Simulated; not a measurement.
**Single-point calculation, with input and output: AgCl**

The run: single-point calculation of AgCl (P6₃/mmc, 12 atoms in the cell). Method and program: DFT, PBE, plane waves, PAW, no spin polarisation.

The structure was built on a prototype by a generator; it need not be a known phase.

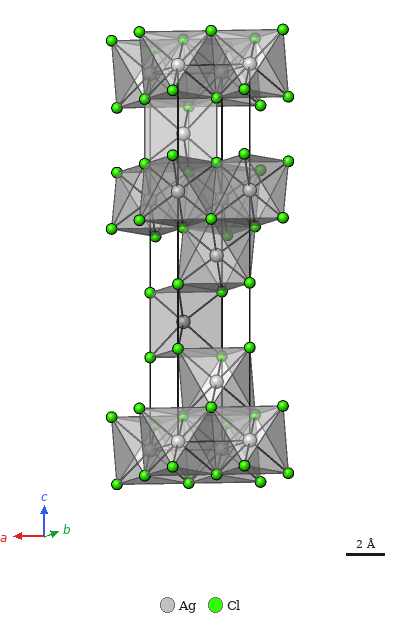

Fig. 1: The structure as given in the input (polyhedral view of the cell of the calculation, seen at an oblique angle; polyhedra are completed across the faces of the cell).

**Input file**
```yaml
crystal:
  lattice:
    - [3.8802470726, 0.0, 0.0]
    - [-1.9401235363, 3.3603925378, 0.0]
    - [0.0, 0.0, 20.3580290694]
  atoms:
    - { symbol: Ag, position: [0.0, 0.0, 0.0011180923] }
    - { symbol: Cl, position: [0.6666666667, 0.3333333333, 0.0833333333] }
    - { symbol: Ag, position: [0.3333333333, 0.6666666667, 0.1655485744] }
    - { symbol: Cl, position: [0.0, 0.0, 0.247423635] }
    - { symbol: Ag, position: [0.6666666667, 0.3333333333, 0.3333333333] }
    - { symbol: Cl, position: [0.0, 0.0, 0.4192430317] }
    - { symbol: Ag, position: [0.3333333333, 0.6666666667, 0.5011180923] }
    - { symbol: Cl, position: [0.6666666667, 0.3333333333, 0.5833333333] }
    - { symbol: Ag, position: [0.0, 0.0, 0.6655485744] }
    - { symbol: Cl, position: [0.3333333333, 0.6666666667, 0.747423635] }
    - { symbol: Ag, position: [0.6666666667, 0.3333333333, 0.8333333333] }
    - { symbol: Cl, position: [0.3333333333, 0.6666666667, 0.9192430317] }
basis:
  ecutwfc: 420
kpoints:
  mp_grid: { grid: [9, 9, 2] }
hamiltonian:
  xc: pbe
scf:
  occupations: { method: gaussian, width: 0.02 }
  algorithm: density_mixing
output:
  forces: true
  eigenvalues: true
  stress: true
```

Run as:
```bash
dft run input.yaml --threads 1 --pin off --max-ram 2560MiB --backend cpu --events-out ev --progress --plain --runs-dir out
```

**Log**
```
Engine: dft, aarch64-unknown-linux-gnu
Pseudopotentials: kind: paw
Pseudopotential: Ag, paw, valence charge 19, recommended cutoff 420 eV (normal), Ag.paw
Pseudopotential: Cl, paw, valence charge 7, recommended cutoff 420 eV (normal), Cl.paw
Functional definition: PBE
  parameter kappa = 0.804
  parameter beta = 0.06672455060314922
  exchange = pbe_x(kappa = kappa, mu = beta*pi^2/3)
  correlation = pbe_c(beta = beta)
Crystal: 12 atoms, lattice volume = 265.451 Å³
Basis set: ecut = 420 eV, 5253 PW (Γ), exchange–correlation on 54×54×288 points (8 copies of the dense FFT grid, shifted against one another)
Bands: 94, of which v1, the nominal top of the filled ones, is band 78 counted from 1 (77 counted from 0)
Symmetry: 24 space group operations
Space group: P63/mmc (ITA 194), of the structure as read, at distance tolerance 6.4e-5 Å
k-points: 24 of 162
Non-local potential: Ag, projectors of the file, l = 0: 3, l = 1: 2, l = 2: 2, l = 3: 1
Non-local potential: Cl, projectors of the file, l = 0: 2, l = 1: 2, l = 2: 2
PAW form: soft (Blöchl's): semilocal exchange-correlation on the pseudo side does not see the compensation charge
PAW one-centre angular grid: Ag, 590 points (default); XC on 64 Gauss nodes
PAW one-centre angular grid: Cl, 110 points (default); XC on 64 Gauss nodes
Initial density: superposition of atomic densities (neutral atoms: chi_scale 0, normalization atom), corrected by the library's trained network
Initial wavefunctions: pseudopotential atomic-orbital guess
Functional: x = pbe(κ = 0.804, μ = 0.2195149727645171), c = pbe(β = 0.06672455060314922)
SCF iter   1: F=—  HF=-52025.200451 eV  |F-HF|=—  |Δ(HF+E_count)|=         —  Δρ=7.53e-4  dr2=1.20e-3  ethr=1.77e-3  ⟨swp⟩=5.5  Hψ=7537  notcnv=0  defer=17
preconditioner: auto → Resta (q_TF=auto, 2.497 Å⁻¹)  ε∞=6.9  [insulator: Δε(μ)=0.883 eV  Ē_g=9.747 eV  σ=0.020 eV  W_gap=1.00  n_scr=82 (ndim 8)  ℏωp=23.7 eV  f_vac=0.042  D(μ)=0.00/eV (n_scr^D=0)  ε∞_Penn≈6.9]
SCF iter   2: F=—  HF=-52025.205820 eV  |F-HF|=—  |Δ(HF+E_count)|=   5.37e-3  Δρ=4.00e-4  dr2=3.46e-4  ethr=7.71e-7  ⟨swp⟩=3.1  Hψ=5429  notcnv=0  defer=187
SCF iter   3: F=—  HF=-52025.206000 eV  |F-HF|=—  |Δ(HF+E_count)|=   1.80e-4  Δρ=1.45e-4  dr2=6.00e-5  ethr=2.22e-7  ⟨swp⟩=2.0  Hψ=3254  notcnv=0  defer=96
automatic band count: iteration 3 solves 90 bands in place of 94: the levels show a gap, and the empty bands left out lie too high to hold charge; the band table lists the bands solved (type scf.n_extra_bands for more)
SCF iter   4: F=—  HF=-52025.206347 eV  |F-HF|=—  |Δ(HF+E_count)|=   3.47e-4  Δρ=5.01e-5  dr2=1.15e-5  ethr=3.84e-8  ⟨swp⟩=2.0  Hψ=3147  notcnv=0  defer=96
SCF iter   5: F=—  HF=-52025.206355 eV  |F-HF|=—  |Δ(HF+E_count)|=   8.23e-6  Δρ=1.80e-5  dr2=1.44e-6  ethr=7.37e-9  ⟨swp⟩=2.0  Hψ=3249  notcnv=0  defer=96
SCF iter   6: F=—  HF=-52025.206356 eV  |F-HF|=—  |Δ(HF+E_count)|=   1.08e-6  Δρ=6.91e-6  dr2=1.29e-7  ethr=9.25e-10  ⟨swp⟩=2.0  Hψ=3182  notcnv=0  defer=96
SCF iter   7: F=-52025.206356 eV  HF=-52025.206356 eV  |F-HF|=6.69e-10  |Δ(HF+E_count)|=   1.43e-7  Δρ=2.92e-6  dr2=2.11e-8  ethr=6.41e-11  ⟨swp⟩=8.2  Hψ=8204  notcnv=0
SCF 1 converged in 7 iterations: F = -52025.206356 eV  dr2 = 2.11e-8
  greatest PAW one-centre occupation: 1.000 electrons in one spin orbital (limit 2), on the Ag atom at site 10 (counted from 0), in its partial waves of l = 0
SCF converged after 7 iterations
Free energy (F): -52025.206356 eV
Harris-Foulkes:  -52025.206356 eV  (|F-HF|=6.69e-10)
Internal energy: -52025.206356 eV  (E = F + TS)
E sigma→0 (E₀):  -52025.206356 eV
Fermi energy:    7.911599 eV
--- Per-component energies (eV) ---
  E_band       = -2225.230150
  E_kinetic    = 4132.428187
  E_local      = -19611.299535  (includes V_loc(G=0)·N_el)
  E_nonlocal   = 675.914698
  E_hartree    = 8591.800593
  E_xc         = -1738.460323
  E_vxc        = -2122.989581  (∫ρ·V_xc dr)
  E_paw        = -27389.095171  (= ΣΔE_a)
  E_vpaw       = -2482.879143  (= ΣTr[D̂ρ^β])
  E_aug_tail   = 0.002448  (compensation charges beyond the density's cutoff)
  E_ewald      = -16686.497252
  E_smearing   = -0.000000  (= −TS)
  E_closure    = -0.000000  (closes the sum)
  Σ components = -52025.206356   (vs F -52025.206356, Δ=0.00e0)
--- Forces (eV/Å), atoms counted from 1 ---
  atom   1  Ag     0.00000000    -0.00000000    -0.00201793
  atom   2  Cl    -0.00000000    -0.00000000     0.00000000
  atom   3  Ag     0.00000000     0.00000000     0.00201793
  atom   4  Cl     0.00000000     0.00000000    -0.00242328
  atom   5  Ag    -0.00000000    -0.00000000     0.00000000
  atom   6  Cl    -0.00000000     0.00000000     0.00242328
  atom   7  Ag     0.00000000     0.00000000    -0.00201793
  atom   8  Cl     0.00000000    -0.00000000     0.00000000
  atom   9  Ag     0.00000000    -0.00000000     0.00201793
  atom  10  Cl     0.00000000    -0.00000000    -0.00242328
  atom  11  Ag    -0.00000000     0.00000000     0.00000000
  atom  12  Cl     0.00000000    -0.00000000     0.00242328
  max |Σ_I F_I| component: 1.06e-17 eV/Å
--- Stress (GPa, compression-positive) ---
       -0.036165       0.000000       0.000000
        0.000000      -0.036165       0.000000
        0.000000       0.000000      -0.014790
  P = ⅓ Tr σ = -0.0290 GPa (-0.290 kbar)
--- Band table (eV; the first three rows and the last of 24) ---
  k-point 0: bands = ["-82.2299", "-82.2299", "-82.0669", "-82.0669", "-82.0669", "-82.0669", "-45.7737", "-45.7737", "-45.7737", "-45.7737", "-45.7447", "-45.7447", "-45.6056", "-45.6056", "-45.6056", "-45.6056", "-45.6054", "-45.6054", "-45.6054", "-45.6054", "-45.5991", "-45.5991", "-45.5981", "-45.5981", "-7.4077", "-7.3212", "-7.3156", "-7.1398", "-7.1163", "-7.0263", "2.4464", "2.8905", "2.9562", "3.7930", "3.7930", "3.8505", "3.8505", "4.0725", "4.1033", "4.1033", "4.1622", "4.2708", "4.2708", "4.6107", "4.6107", "4.7988", "4.7988", "5.0988", "5.1605", "5.1605", "5.2317", "5.2317", "5.2772", "5.3342", "5.3342", "5.3416", "5.3416", "5.3628", "5.4592", "5.4592", "5.4593", "5.4593", "5.5459", "5.5475", "5.7081", "5.7185", "5.9995", "5.9995", "6.0123", "6.0123", "6.7030", "6.7030", "6.7474", "6.7474", "7.2791", "7.2791", "7.3257", "7.3257", "8.3530", "9.2459", "9.5510", "10.9242", "11.2701", "12.2160", "13.3523", "14.0754", "14.8401", "15.6203", "15.6203", "15.7354"]
  k-point 1: bands = ["-82.2299", "-82.2299", "-82.0669", "-82.0669", "-82.0669", "-82.0669", "-45.7737", "-45.7737", "-45.7737", "-45.7737", "-45.7447", "-45.7447", "-45.6056", "-45.6056", "-45.6056", "-45.6056", "-45.6054", "-45.6054", "-45.6054", "-45.6054", "-45.5991", "-45.5991", "-45.5981", "-45.5981", "-7.3841", "-7.3841", "-7.2257", "-7.2257", "-7.0536", "-7.0536", "2.5688", "2.5688", "3.4641", "3.4641", "3.8175", "3.8175", "3.8175", "3.8175", "4.1817", "4.1817", "4.1817", "4.1817", "4.7095", "4.7095", "4.7095", "4.7095", "4.7518", "4.7518", "5.2080", "5.2080", "5.2080", "5.2080", "5.3230", "5.3230", "5.3230", "5.3230", "5.3410", "5.3410", "5.4678", "5.4678", "5.4678", "5.4678", "5.5512", "5.5512", "5.7119", "5.7119", "6.0053", "6.0053", "6.0053", "6.0053", "6.7243", "6.7243", "6.7243", "6.7243", "7.3033", "7.3033", "7.3033", "7.3033", "8.6625", "8.6625", "10.2540", "10.2540", "11.8378", "11.8378", "13.6927", "13.6927", "15.2772", "15.2772", "15.7796", "15.7796"]
  k-point 2: bands = ["-82.2299", "-82.2299", "-82.0669", "-82.0669", "-82.0669", "-82.0669", "-45.7740", "-45.7740", "-45.7738", "-45.7738", "-45.7447", "-45.7447", "-45.6059", "-45.6058", "-45.6057", "-45.6057", "-45.6056", "-45.6056", "-45.6055", "-45.6055", "-45.5990", "-45.5990", "-45.5981", "-45.5981", "-7.3675", "-7.2841", "-7.2836", "-7.1205", "-7.0913", "-7.0110", "2.5507", "2.9134", "3.0197", "3.7325", "3.7486", "3.8093", "3.8131", "3.8525", "4.1187", "4.1214", "4.2065", "4.2157", "4.2216", "4.3936", "4.5910", "4.6002", "4.6643", "4.8564", "5.0999", "5.1311", "5.1994", "5.2502", "5.2691", "5.3020", "5.3247", "5.3657", "5.4432", "5.4489", "5.4760", "5.4818", "5.5601", "5.6119", "5.6471", "5.7080", "5.7254", "5.7275", "5.8876", "5.9650", "6.0443", "6.0678", "6.4282", "6.5634", "6.6560", "6.7735", "6.9987", "7.0728", "7.2374", "7.3178", "8.8846", "9.6710", "9.9740", "11.2197", "11.5838", "12.6809", "12.9685", "14.0060", "14.5335", "15.5067", "15.7676", "15.8157"]
  k-point 23: bands = ["-82.2298", "-82.2298", "-82.0668", "-82.0668", "-82.0668", "-82.0668", "-45.7755", "-45.7755", "-45.7754", "-45.7754", "-45.7444", "-45.7444", "-45.6074", "-45.6074", "-45.6073", "-45.6073", "-45.6073", "-45.6073", "-45.6071", "-45.6071", "-45.5983", "-45.5983", "-45.5982", "-45.5982", "-6.9934", "-6.9934", "-6.9504", "-6.9504", "-6.8653", "-6.8653", "3.1620", "3.1620", "3.2638", "3.2638", "3.2975", "3.2975", "3.3678", "3.3678", "3.6167", "3.6167", "3.6616", "3.6616", "3.6971", "3.6971", "3.9016", "3.9016", "3.9685", "3.9685", "5.2485", "5.2485", "5.4538", "5.4538", "5.4627", "5.4627", "5.4947", "5.4947", "5.5338", "5.5338", "5.5635", "5.5635", "5.6232", "5.6232", "5.8040", "5.8040", "5.8861", "5.8861", "5.9008", "5.9008", "6.1247", "6.1247", "6.2327", "6.2327", "6.6486", "6.6486", "6.9459", "6.9459", "7.0077", "7.0077", "11.6269", "11.6269", "11.6713", "11.6713", "12.1140", "12.1140", "13.5121", "13.5121", "14.0274", "14.0275", "14.1069", "14.1069"]
```

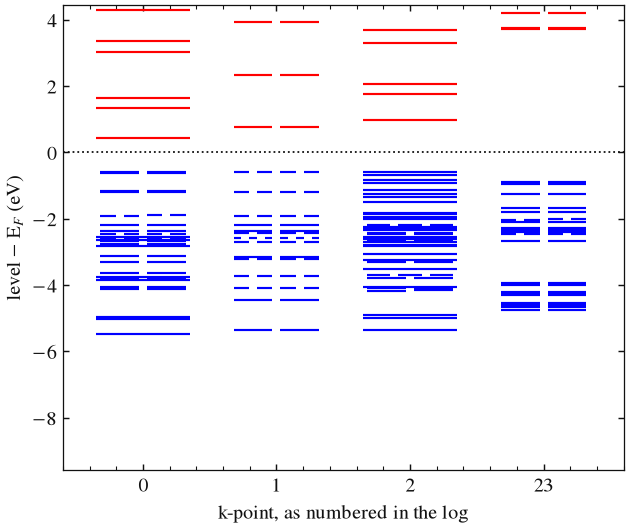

Fig. 2: Kohn–Sham levels near the Fermi level (dotted) at the few k-points that the log prints; levels within 0.02 eV of each other stand side by side. Among these points the highest filled and lowest empty levels are 1.03 eV apart; the gap on the full mesh, 0.88 eV, has an edge at a point that isn't printed.

**Key numbers**

```json
{"quantity": "outcome", "value": "converged"}
{"quantity": "space group (tolerance 0.01 Å)", "value": "P6₃/mmc (194)"}
{"quantity": "electrons treated", "value": "156"}
{"quantity": "free energy", "value": "−52025.2064 eV"}
{"quantity": "Fermi energy", "value": "7.912 eV"}
{"quantity": "gap on the k-point mesh", "value": "0.88 eV"}
{"quantity": "pressure", "value": "−0.03 GPa"}
{"quantity": "largest force (length of the vector)", "value": "0.002 eV/Å"}
{"quantity": "hardware", "value": "1 thread of Arm Neoverse V1, 24 GiB of memory available, shared host"}
{"quantity": "wall time", "value": "33 s"}
{"quantity": "peak memory", "value": "0.72 GiB"}
```

Settings chosen away from the usual ones: scf.algorithm set to density_mixing.
